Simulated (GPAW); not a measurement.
# 1 ML Fe on W(110), 1 substrate layers: cost and accuracy of the smearing

Wanted: the cheapest choice of the smearing that holds the magnetic results of 1 ML Fe on W(110), 1 substrate layers.

Method: PBE; plane waves with GPAW's PAW setups, scalar-relativistic, in GPAW 26.7.0.

### Step 1. The starting structure

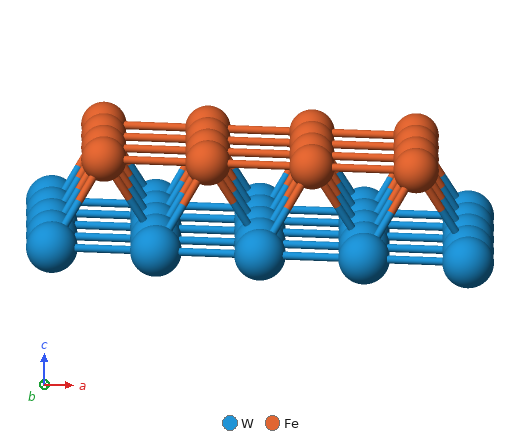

The starting structure, seen nearly edge on (tungsten blue, iron orange). 4×4×1 cells are drawn. Some periodic images of atoms are drawn too.

The cell holds 2 atoms: 1 W and 1 Fe. Cell: a = 2.741 Å, b = 2.741 Å, c = 16.101 Å, α = 90.0°, β = 90.0°, γ = 109.5°. pseudomorphic film on the substrate's lattice, hard-sphere layer spacings, unrelaxed, 14 A of vacuum. Vacuum lies along c.

Coordinates:

```cif
data_structure
_symmetry_space_group_name_H-M 'P 1'
_symmetry_Int_Tables_number 1
_cell_length_a 2.7407
_cell_length_b 2.7407
_cell_length_c 16.1012
_cell_angle_alpha 90.000
_cell_angle_beta 90.000
_cell_angle_gamma 109.471
_cell_volume 114.03
loop_
_atom_site_label
_atom_site_type_symbol
_atom_site_fract_x
_atom_site_fract_y
_atom_site_fract_z
_atom_site_occupancy
W1 W 0.00000 0.00000 0.43475 1
Fe2 Fe 0.50000 0.50000 0.56525 1
```

### Step 2. Rung 1 (width 0.4 eV), start ferro +

A wide smearing converges easily but acts like a high temperature on the moments; each rung narrows it.

Input file order1.py:

```python
import json
import numpy as np
from ase import Atoms
from ase.parallel import paropen, parprint
from gpaw import GPAW

atoms = Atoms(['W', 'Fe'],
    cell=[[1.582345, -2.237774, 0.0],
         [1.582345, 2.237774, 0.0],
         [0.0, 0.0, 16.101174]],
    scaled_positions=[[0.0, 0.0, 0.434751],
         [0.5, 0.5, 0.565249]],
    pbc=True,
    magmoms=[0.0, 2.8])
atoms.calc = GPAW(mode={'name': 'pw', 'ecut': 550},
    xc='PBE',
    kpts={'size': (10, 10, 1), 'gamma': True},
    occupations={'name': 'fermi-dirac', 'width': 0.4},
    convergence={'density': 1e-05, 'energy': 1e-05},
    maxiter=200,
    symmetry={'tolerance': 1e-4},
    txt='order1.txt')
e = atoms.get_potential_energy(force_consistent=True)
res = {'free_energy': e, 'energy_sigma0': atoms.get_potential_energy(), 'fermi_energy': atoms.calc.get_fermi_level()}
res['moments'] = atoms.get_magnetic_moments().tolist()
res['total'] = atoms.get_magnetic_moment()
parprint('site moments (muB):', np.round(res['moments'], 3))
parprint(f"total moment: {res['total']:.3f} muB")
parprint(f'free energy: {e:.6f} eV')
atoms.calc.write('order1.gpw')
with paropen('results.json', 'w') as f:
    json.dump(res, f)
```

On the command line:

```console
$ OMP_NUM_THREADS=1 mpirun -n 2 gpaw python order1.py > order1.log
```

What it wrote:

```text
site moments (muB): [-0.11   2.416]
total moment: 2.377 muB
free energy: -18.538147 eV

--- order1.txt ---
Input parameters:
  mode=PW(ecut=550),
  convergence={'density': 1e-05, 'energy': 1e-05},
  kpts=MonkhorstPack(size=(10, 10, 1), gamma=True),
  maxiter=200,
  occupations=Occupations(name='fermi-dirac', width=0.4),
  symmetry=Symmetry(tolerance=0.0001),
  xc=XC(name='PBE')

Diagonalizing LCAO Hamiltonian
Converting LCAO to pw mode

           Fe

       W

Atoms  # Å, Bohr magnetons
|   | symbol |        x |        y |        z |    initial magnetic moments |
|---|--------|----------|----------|----------|-----------------------------|
| 0 |      W | 0.000000 | 0.000000 | 7.000001 | ( 0.0000,  0.0000,  0.0000) |
| 1 |     Fe | 1.582345 | 0.000000 | 9.101173 | ( 0.0000,  0.0000,  2.8000) |

Unit cell  # Å
| periodic |        x |         y |         z |   lengths |     angles |
|----------|----------|-----------|-----------|-----------|------------|
|      yes | 1.582345 | -2.237774 |  0.000000 |  2.740702 |  90.000000 |
|      yes | 1.582345 |  2.237774 |  0.000000 |  2.740702 |  90.000000 |
|      yes | 0.000000 |  0.000000 | 16.101174 | 16.101174 | 109.471226 |

Number of symmetries: 4

BZ-sampling:
  Number of BZ points: 100
  Number of IBZ points: 31

  Monkhorst-Pack size: [10, 10, 1]
  Monkhorst-Pack shift: [0.05, 0.05, 0.0]

Plane wave coefficients: 3363
Cutoff: 550.0 eV

Spin-components: 2 (collinear spins)
Bands:           19
Projectors:      12
Spin-degeneracy: 1
Datatype:        complex128

Parallelization:
  kpt:    2
  domain: 1
  band:   1

Density:
  Valence electrons: 22.0
  Components: 2
  Grid points: [15 15 90]
  Charge: 0.0  # |e|

Potential:
  Grid points: [15 15 90]

[... setups left out ...]
Reference energy: -473391.126255  # eV

eigensolver:
  PPCG
  Converge bands: occupied
  niter=2

density mixing:
  MSR1-Mixer
  Pratt-step length: 0.05
  Maximum mixing coefficient: 0.75
  Old densities: 10
  SVD Regularization: 0.005
  Good broyden scale: 1.0
  Trust region scale: 1.0
  Backstep threshold: 4.0
  History deletion threshold: 6.0
  Fourier metric: weight=20.0, sigma=0.015

occupation numbers:
  Fermi-Dirac:
    width: 0.4000  # eV

poisson solver:
  ecut: 4400.0  # eV

xc functional:
  name: PBE with 2 nearest neighbor stencil

convergence criteria:
- Maximum integral of absolute [dens]ity change: 1e-05 electrons / valence electron
- Maximum [total energy] change in last 3 cyles: 1e-05 eV / valence electron
- Maximum integral of absolute [eigenst]ate change: 4e-08 eV^2 / valence electron
maximum number of iterations: 200

SCF iterations
|iter     |      energy | eigst |  dens |  magmom |
|---------|-------------|-------|-------|---------|
|iter:   1|       0s |  -18.920121 | +0.12 |       |  +2.8040|
|iter:   2|       2s |  -18.453629 | -1.29 | -0.79 |  +2.7587|
|iter:   3|       3s |  -18.153245 | -2.05 | -1.02 |  +2.7595|
|iter:   4|       5s |  -17.814623 | -1.53 | -1.08 |  +2.7055|
|iter:   5|       7s |  -17.741871 | -1.80 | -1.24 |  +2.6475|
|iter:   6|       8s |  -17.724486 | -1.99 | -1.39 |  +2.5497|
|iter:   7|      10s |  -17.726188 | -2.71 | -1.65 |  +2.5088|
|iter:   8|      12s |  -17.738890 | -3.27 | -1.79 |  +2.4597|
|iter:   9|      13s |  -17.745915 | -3.55 | -2.04 |  +2.4164|
|iter:  10|      15s |  -17.750005 | -4.13 | -2.42 |  +2.3896|
|iter:  11|      17s |  -17.751530 | -4.83 | -2.85 |  +2.3810|
|iter:  12|      18s |  -17.752931 | -5.14 | -3.11 |  +2.3742|
|iter:  13|      20s |  -17.753125 | -6.12 | -3.67 |  +2.3747|
|iter:  14|      22s |  -17.753217 | -6.61 | -3.88 |  +2.3757|
|iter:  15|      23s |  -17.753229c| -7.19 | -4.13 |  +2.3763|
|iter:  16|      25s |  -17.753214c| -7.51c| -4.53 |  +2.3766|
|iter:  17|      26s |  -17.753210c| -7.80c| -4.94 |  +2.3768|
|iter:  18|      27s |  -17.753208c| -7.96c| -5.19c|  +2.3768|

Converged in 18 steps
Energy contributions relative to reference atoms: (reference = -473391.126255)

Energy contributions:
  Kinetic:          -1.019891
  Coulomb:          -0.784288
  Zero:             -0.026007
  External:          0.000000
  Xc:              -15.138083
  Entropy:          -1.569879
  Spinorbit:         0.000000
  ----------------------------
  Free energy:     -18.538147
  Extrapolated:    -17.753208

dipole moment: (-11.801958, -0.000000, 0.041914)  # |e|*Ang

Total magnetic moment: (0.000000, 0.000000, 2.376772)

Local magnetic moments
|        x |        y |         z |
|----------|----------|-----------|
| 0.000000 | 0.000000 | -0.110210 |  # W    0
| 0.000000 | 0.000000 |  2.415904 |  # Fe   1

Fermi level: -0.370
Eigenvalues  # (at kpt = [0.000, 0.000, 0.000])
| band index |      eig [eV] | occ [0-1] |      eig [eV] | occ [0-1] |
|------------|---------------|-----------|---------------|-----------|
|          0 |       -74.162 |     1.000 |       -74.211 |     1.000 |
|        ... |               |           |               |           |
|          4 |        -7.680 |     1.000 |        -7.654 |     1.000 |
|          5 |        -5.265 |     1.000 |        -4.856 |     1.000 |
|          6 |        -3.287 |     0.999 |        -2.571 |     0.996 |
|          7 |        -2.551 |     0.996 |        -1.299 |     0.911 |
|          8 |        -2.206 |     0.990 |        -0.875 |     0.780 |
|          9 |        -2.190 |     0.990 |        -0.648 |     0.667 |
|         10 |        -2.188 |     0.989 |        -0.421 |     0.532 |
|         11 |        -1.984 |     0.983 |         0.347 |     0.143 |
|         12 |        -1.121 |     0.867 |         0.677 |     0.068 |
|         13 |         0.232 |     0.182 |         0.709 |     0.063 |
|         14 |         1.854 |     0.004 |         1.878 |     0.004 |
|         15 |         2.345 |     0.001 |         2.522 |     0.001 |
|         16 |         2.734 |     0.000 |         2.657 |     0.001 |
|         17 |         4.011 |     0.000 |         4.057 |     0.000 |
|         18 |         4.327 |     0.000 |         4.385 |     0.000 |

No gap
No difference between direct/indirect transitions
```

It took 33 s on 2 MPI ranks of Intel Xeon Platinum 8488C (Sapphire Rapids), shared host; peak memory 0.51 GiB.

Spin moment in the augmentation sphere by atom:

| atom | spin moment in the augmentation sphere (μB) |
| --- | --- |
| W1 | -0.11 |
| Fe2 | 2.42 |

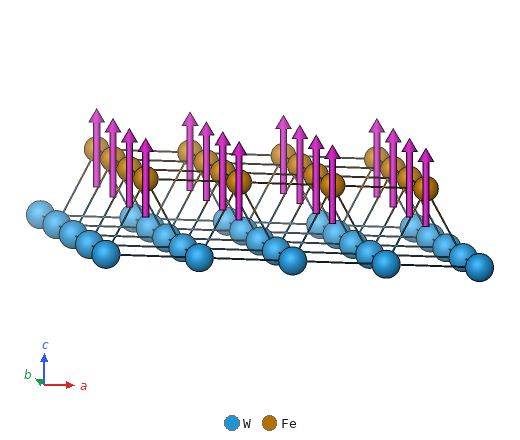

Spin moment in the augmentation sphere as arrows, the longest 2.42 μB. Up and down stand for the sign. Arrows give size and sign along the axis of quantisation, drawn up and down the page. 4×4×1 cells are drawn. Some periodic images of atoms are drawn too.

Read from the output:

```yaml
magnetization: 2.377 μB
final_state: ferromagnetic
```

After 18 cycles the largest moment stands at 2.42 μB.

### Step 3. Rung 1 (width 0.4 eV), start antiferro q=(1/2,1/2,0) +-

The second start gives the energy difference between the two end states, the quantity that is followed up the ladder. Its q is in fractions of the reciprocal vectors of the first run's cell.

Input file order2.py:

```python
import json
import numpy as np
from ase import Atoms
from ase.parallel import paropen, parprint
from gpaw import GPAW

atoms = Atoms(['W', 'W', 'Fe', 'Fe'],
    cell=[[3.16469, -4.475548, 0.0],
         [3.16469, 0.0, 0.0],
         [0.0, 0.0, 16.101174]],
    scaled_positions=[[0.0, 0.0, 0.434751],
         [0.5, 0.0, 0.434751],
         [0.0, 0.5, 0.565249],
         [0.5, 0.5, 0.565249]],
    pbc=True,
    magmoms=[0.0, 0.0, 2.8, -2.8])
atoms.calc = GPAW(mode={'name': 'pw', 'ecut': 550},
    xc='PBE',
    kpts={'size': (5, 10, 1), 'gamma': True},
    occupations={'name': 'fermi-dirac', 'width': 0.4},
    convergence={'density': 1e-05, 'energy': 1e-05},
    maxiter=200,
    symmetry={'tolerance': 1e-4},
    txt='order2.txt')
e = atoms.get_potential_energy(force_consistent=True)
res = {'free_energy': e, 'energy_sigma0': atoms.get_potential_energy(), 'fermi_energy': atoms.calc.get_fermi_level()}
res['moments'] = atoms.get_magnetic_moments().tolist()
res['total'] = atoms.get_magnetic_moment()
parprint('site moments (muB):', np.round(res['moments'], 3))
parprint(f"total moment: {res['total']:.3f} muB")
parprint(f'free energy: {e:.6f} eV')
atoms.calc.write('order2.gpw')
with paropen('results.json', 'w') as f:
    json.dump(res, f)
```

On the command line:

```console
$ OMP_NUM_THREADS=1 mpirun -n 2 gpaw python order2.py > order2.log
```

What it wrote:

```text
site moments (muB): [-0.165  0.165  2.319 -2.319]
total moment: -0.000 muB
free energy: -36.999600 eV

--- order2.txt ---
Input parameters:
  mode=PW(ecut=550),
  convergence={'density': 1e-05, 'energy': 1e-05},
  kpts=MonkhorstPack(size=(5, 10, 1), gamma=True),
  maxiter=200,
  occupations=Occupations(name='fermi-dirac', width=0.4),
  symmetry=Symmetry(tolerance=0.0001),
  xc=XC(name='PBE')

Diagonalizing LCAO Hamiltonian
Converting LCAO to pw mode

             Fe
               Fe
         W
           W

Atoms  # Å, Bohr magnetons
|   | symbol |        x |         y |        z |    initial magnetic moments |
|---|--------|----------|-----------|----------|-----------------------------|
| 0 |      W | 0.000000 |  0.000000 | 7.000001 | ( 0.0000,  0.0000,  0.0000) |
| 1 |      W | 1.582345 | -2.237774 | 7.000001 | ( 0.0000,  0.0000,  0.0000) |
| 2 |     Fe | 1.582345 |  0.000000 | 9.101173 | ( 0.0000,  0.0000,  2.8000) |
| 3 |     Fe | 3.164690 | -2.237774 | 9.101173 | ( 0.0000,  0.0000, -2.8000) |

Number of symmetries: 2

BZ-sampling:
  Number of BZ points: 50
  Number of IBZ points: 26

  Monkhorst-Pack size: [5, 10, 1]
  Monkhorst-Pack shift: [0.0, 0.05, 0.0]

Plane wave coefficients: 6712
Cutoff: 550.0 eV

Spin-components: 2 (collinear spins)
Bands:           31
Projectors:      24
Spin-degeneracy: 1
Datatype:        complex128

Parallelization:
  kpt:    2
  domain: 1
  band:   1

Density:
  Valence electrons: 44.0
  Components: 2
  Grid points: [30 18 90]
  Charge: 0.0  # |e|

Potential:
  Grid points: [30 18 90]

[... setups left out ...]
Reference energy: -946782.252510  # eV

convergence criteria:
[...]
|iter:  21|     122s |  -35.330172c| -7.54c| -5.13c|  -0.0000|

Converged in 21 steps
Energy contributions relative to reference atoms: (reference = -946782.252510)

Energy contributions:
  Kinetic:          -2.561889
  Coulomb:          -1.187858
  Zero:             -0.051262
  External:          0.000000
  Xc:              -29.859733
  Entropy:          -3.338857
  Spinorbit:         0.000000
  ----------------------------
  Free energy:     -36.999600
  Extrapolated:    -35.330172

dipole moment: (-43.098482, 27.567555, 0.084632)  # |e|*Ang

Total magnetic moment: (0.000000, 0.000000, -0.000001)

Local magnetic moments
|        x |        y |         z |
|----------|----------|-----------|
| 0.000000 | 0.000000 | -0.165369 |  # W    0
| 0.000000 | 0.000000 |  0.165369 |  # W    1
| 0.000000 | 0.000000 |  2.319169 |  # Fe   2
| 0.000000 | 0.000000 | -2.319170 |  # Fe   3

Fermi level: -0.363
Eigenvalues  # (at kpt = [0.000, 0.000, 0.000])
| band index |      eig [eV] | occ [0-1] |      eig [eV] | occ [0-1] |
|------------|---------------|-----------|---------------|-----------|
|          0 |       -74.197 |     1.000 |       -74.197 |     1.000 |
|        ... |               |           |               |           |
|         13 |        -2.943 |     0.998 |        -2.943 |     0.998 |
|         14 |        -2.652 |     0.997 |        -2.652 |     0.997 |
|         15 |        -2.292 |     0.992 |        -2.292 |     0.992 |
|         16 |        -2.115 |     0.988 |        -2.115 |     0.988 |
[...]
|         26 |         1.379 |     0.013 |         1.379 |     0.013 |
|         27 |         1.723 |     0.005 |         1.723 |     0.005 |
|         28 |         1.871 |     0.004 |         1.871 |     0.004 |
|        ... |               |           |               |           |
|         30 |         2.696 |     0.000 |         2.696 |     0.000 |

No gap
No difference between direct/indirect transitions
```

Wall time 2.3 min (2 MPI ranks); peak memory 0.79 GiB.

Spin moment in the augmentation sphere by atom:

| atom | spin moment in the augmentation sphere (μB) |
| --- | --- |
| W1 | -0.17 |
| W2 | 0.17 |
| Fe3 | 2.32 |
| Fe4 | -2.32 |

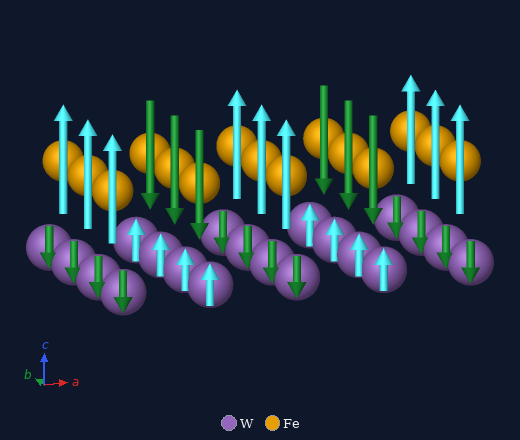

Spin moment in the augmentation sphere as arrows, the longest 2.32 μB. Up and down stand for the sign. Arrows give size and sign along the axis of quantisation, drawn up and down the page. Each arrow also spans its atom, so small moments look longer than they are. The two directions have two colours. 2×3×1 cells are drawn. Some periodic images of atoms are drawn too.

This step gave:

```
magnetization : 0 μB
final state   : antiferromagnetic
```

This start lies +38.3 meV a seeded atom from the first; its largest moment is 2.32 μB.

### Step 4. Rung 2 (width 0.2 eV), start ferro +

order1.py is the script of step 2 with these lines changed:

```diff
@@ -17,3 +17,3 @@
     kpts={'size': (10, 10, 1), 'gamma': True},
-    occupations={'name': 'fermi-dirac', 'width': 0.4},
+    occupations={'name': 'fermi-dirac', 'width': 0.2},
     convergence={'density': 1e-05, 'energy': 1e-05},
```

On the command line:

```console
$ OMP_NUM_THREADS=1 mpirun -n 2 gpaw python order1.py > order1.log
```

What it wrote:

```text
site moments (muB): [-0.138  2.591]
total moment: 2.494 muB
free energy: -17.967478 eV

--- order1.txt ---
Input parameters:
  mode=PW(ecut=550),
  convergence={'density': 1e-05, 'energy': 1e-05},
  kpts=MonkhorstPack(size=(10, 10, 1), gamma=True),
  maxiter=200,
  occupations=Occupations(name='fermi-dirac', width=0.2),
  symmetry=Symmetry(tolerance=0.0001),
  xc=XC(name='PBE')

Diagonalizing LCAO Hamiltonian
[...]
|          6 |        -3.316 |     1.000 |        -2.519 |     1.000 |
|          7 |        -2.631 |     1.000 |        -1.241 |     0.988 |
[...]
|         15 |         2.398 |     0.000 |         2.545 |     0.000 |
|         16 |         2.776 |     0.000 |         2.696 |     0.000 |
|         17 |         4.008 |     0.000 |         4.027 |     0.000 |
|         18 |         4.339 |     0.000 |         4.426 |     0.000 |

No gap
No difference between direct/indirect transitions

[key lines of the parts left out:]
Free energy:     -17.967478
Converged in 19 steps
dipole moment: (-11.805271, -0.000000, 0.054332)  # |e|*Ang
Fermi level: -0.354
```

Run time: 33 s. Hardware: 2 MPI ranks; peak memory 0.5 GiB; 66 s of CPU time.

This step gave:

| Property | Result |
| --- | --- |
| magnetization | 2.494 μB |
| final state | ferromagnetic |
| largest moment | 2.591 μB |

The largest moment moves by +0.18 μB from rung 1, at 1.0 times its CPU time.

### Step 5. Rung 2 (width 0.2 eV), start antiferro q=(1/2,1/2,0) +-

order2.py is the script of step 3 with these lines changed:

```diff
@@ -19,3 +19,3 @@
     kpts={'size': (5, 10, 1), 'gamma': True},
-    occupations={'name': 'fermi-dirac', 'width': 0.4},
+    occupations={'name': 'fermi-dirac', 'width': 0.2},
     convergence={'density': 1e-05, 'energy': 1e-05},
```

On the command line:

```console
$ OMP_NUM_THREADS=1 mpirun -n 2 gpaw python order2.py > order2.log
```

What it wrote:

```text
site moments (muB): [-0.195  0.195  2.51  -2.51 ]
total moment: 0.000 muB
free energy: -35.720651 eV

--- order2.txt ---
Input parameters:
  mode=PW(ecut=550),
  convergence={'density': 1e-05, 'energy': 1e-05},
  kpts=MonkhorstPack(size=(5, 10, 1), gamma=True),
  maxiter=200,
  occupations=Occupations(name='fermi-dirac', width=0.2),
  symmetry=Symmetry(tolerance=0.0001),
  xc=XC(name='PBE')

[...]
|         16 |        -2.147 |     1.000 |        -2.147 |     1.000 |
[...]
|         26 |         1.394 |     0.000 |         1.394 |     0.000 |
|         27 |         1.732 |     0.000 |         1.732 |     0.000 |
|         28 |         1.920 |     0.000 |         1.920 |     0.000 |
|        ... |               |           |               |           |
|         30 |         2.725 |     0.000 |         2.725 |     0.000 |

No gap
No difference between direct/indirect transitions

[key lines of the parts left out:]
Free energy:     -35.720651
Converged in 21 steps
dipole moment: (-43.117291, 27.583424, 0.109268)  # |e|*Ang
Fermi level: -0.350
```

It took 1.7 min on 2 MPI ranks; peak memory 0.8 GiB.

This step gave:

| Quantity | Value |
| --- | --- |
| magnetization | 0 μB |
| final state | antiferromagnetic |
| largest moment | 2.510 μB |

This start lies +107.2 meV a seeded atom from the first, a change of +68.8 meV since rung 1; its largest moment is 2.51 μB.

### Step 6. Rung 3 (width 0.1 eV), start ferro +

order1.py is the script of step 4 with these lines changed:

```diff
@@ -17,3 +17,3 @@
     kpts={'size': (10, 10, 1), 'gamma': True},
-    occupations={'name': 'fermi-dirac', 'width': 0.2},
+    occupations={'name': 'fermi-dirac', 'width': 0.1},
     convergence={'density': 1e-05, 'energy': 1e-05},
```

On the command line:

```console
$ OMP_NUM_THREADS=1 mpirun -n 2 gpaw python order1.py > order1.log
```

What it wrote:

```text
site moments (muB): [-0.145  2.604]
total moment: 2.492 muB
free energy: -17.832263 eV

--- order1.txt ---
Input parameters:
  mode=PW(ecut=550),
  convergence={'density': 1e-05, 'energy': 1e-05},
  kpts=MonkhorstPack(size=(10, 10, 1), gamma=True),
  maxiter=200,
  occupations=Occupations(name='fermi-dirac', width=0.1),
  symmetry=Symmetry(tolerance=0.0001),
  xc=XC(name='PBE')

Diagonalizing LCAO Hamiltonian
[...]
|          6 |        -3.304 |     1.000 |        -2.512 |     1.000 |
|          7 |        -2.626 |     1.000 |        -1.209 |     1.000 |
[...]
|         15 |         2.417 |     0.000 |         2.557 |     0.000 |
|         16 |         2.786 |     0.000 |         2.714 |     0.000 |
|         17 |         4.015 |     0.000 |         4.019 |     0.000 |
|         18 |         4.338 |     0.000 |         4.452 |     0.000 |

No gap
No difference between direct/indirect transitions

[key lines of the parts left out:]
Free energy:     -17.832263
Converged in 18 steps
dipole moment: (-11.805822, -0.000000, 0.058863)  # |e|*Ang
Fermi level: -0.356
```

Wall time 27 s (2 MPI ranks); peak memory 0.51 GiB.

Read from the output:

| Property | Result |
| --- | --- |
| magnetization | 2.492 μB |
| final state | ferromagnetic |
| largest moment | 2.604 μB |

The largest moment moves by +0.01 μB from rung 2, at 0.81 times its CPU time.

(Part 1 of 2 ends here.)

[Logs and program files are shortened in this print: banners, set-up blocks, solver, clock and traceback lines can be left out without a mark of their own.]

[Logs are printed without paths, hosts, clocks, repeated set-up lines and the standing remarks that a program may print on its own settings, such as how far it seeks lower states.]

[Hosts, paths, dates, database ids (printed as entryN), source tags and the programs' standing remarks are cut or masked in the printed files.]

[Where a cell is said to come from a database of computed structures, the database is the Materials Project.]
